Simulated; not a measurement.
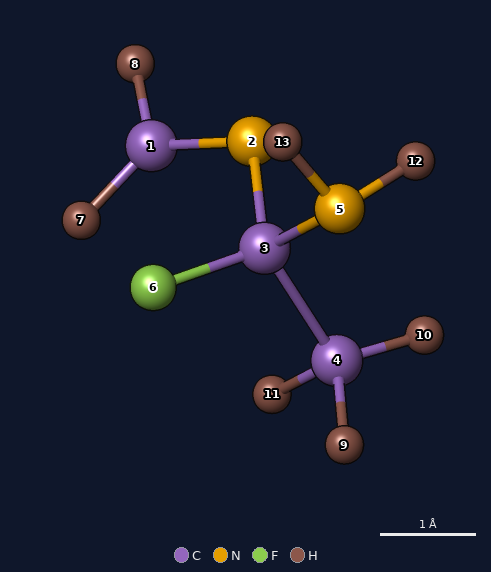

C3H7FN2 (coarse preliminary run), before the relaxation. A ball-and-stick model, seen from a free direction.

The start comes from a force field.

The calculation used an electronic-structure code, RKS PBE-D4/def2-SVP.

Input
```yaml
crystal:
  periodic: [false, false, false]
  atoms:
    - {symbol: C, position_ang: [-0.282100, -1.434600, -1.338400]}
    - {symbol: N, position_ang: [-0.005300, -0.168200, -1.146000]}
    - {symbol: C, position_ang: [-0.299500, 0.305100, 0.188600]}
    - {symbol: C, position_ang: [0.971700, 0.005100, 1.123600]}
    - {symbol: N, position_ang: [-0.505200, 1.711100, 0.112600]}
    - {symbol: F, position_ang: [-1.396500, -0.247400, 0.685600]}
    - {symbol: H, position_ang: [-0.743400, -2.050800, -0.580800]}
    - {symbol: H, position_ang: [-0.133100, -1.818400, -2.351700]}
    - {symbol: H, position_ang: [0.705900, 0.381500, 2.181900]}
    - {symbol: H, position_ang: [1.835700, 0.437300, 0.790900]}
    - {symbol: H, position_ang: [1.037500, -1.087300, 1.232400]}
    - {symbol: H, position_ang: [0.244300, 2.095200, -0.454300]}
    - {symbol: H, position_ang: [-1.409600, 1.836500, -0.429600]}
basis:
  gaussian: {orbitals: def2-SVP}
hamiltonian: {xc: pbe, dispersion: d4}
relax: {f_tol: 0.03, max_steps: 200}
```

Run as
```bash
dft run in.yaml --threads 4 --pin off --events-out ev --progress --plain --max-ram 10444MiB
```

**What does the optimiser find from here?**

The atom that moves furthest after the best rigid fit is H7 (0.67 Å). By element the largest moves are H 0.67 Å, N 0.32 Å, F 0.30 Å, C 0.22 Å. Near-neighbour distances that change, for instance: C4–H10 1.022 → 1.107 Å, C3–F6 1.325 → 1.408 Å, C3–C4 1.606 → 1.524 Å, C4–H9 1.154 → 1.106 Å. Among the angles between lasting bonds that change: C1–N2–C3 114.1° → 120.3°, H9–C4–H11 104.3° → 109.5°, H10–C4–H11 113.7° → 108.5°. Among other motions, groups turn about N2–C3 by about 35°. Over 12 accepted moves (15 points after the start) the energy falls by 0.639 eV. Largest force component: 4.9 eV/Å at the start, 0.014 eV/Å at the end. The line search rejected the trial steps at points 5, 11, 14 of the run, counted from 0.

Final geometry:

```xyz
13

C    -0.4498   -1.3893   -1.4705
N     0.1952   -0.3861   -1.0151
C    -0.1769    0.2075    0.2571
C     0.9960    0.1068    1.2250
N    -0.5971    1.5778    0.0845
F    -1.2681   -0.4687    0.8362
H    -1.2878   -1.8792   -0.9278
H    -0.1660   -1.7994   -2.4603
H     0.7290    0.6137    2.1711
H     1.8974    0.5790    0.7899
H     1.2195   -0.9578    1.4268
H     0.2090    2.1386   -0.2175
H    -1.2799    1.6220   -0.6845
```

The end point in the same view:

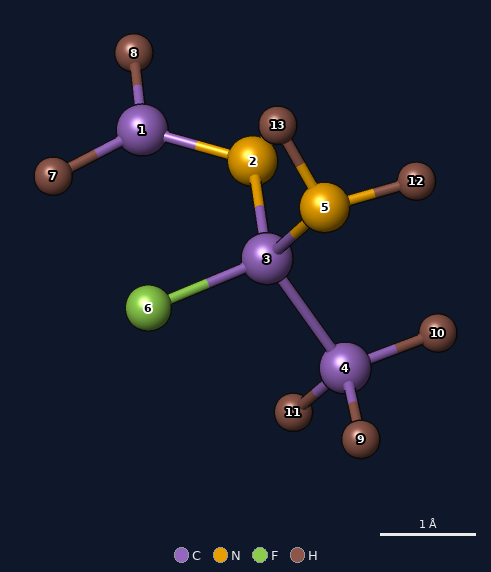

The run behind this (13 atoms in its input) took 24 s of wall time on 4 threads of Arm Neoverse V1. The host was shared, so the time is rough. The program was a development build.
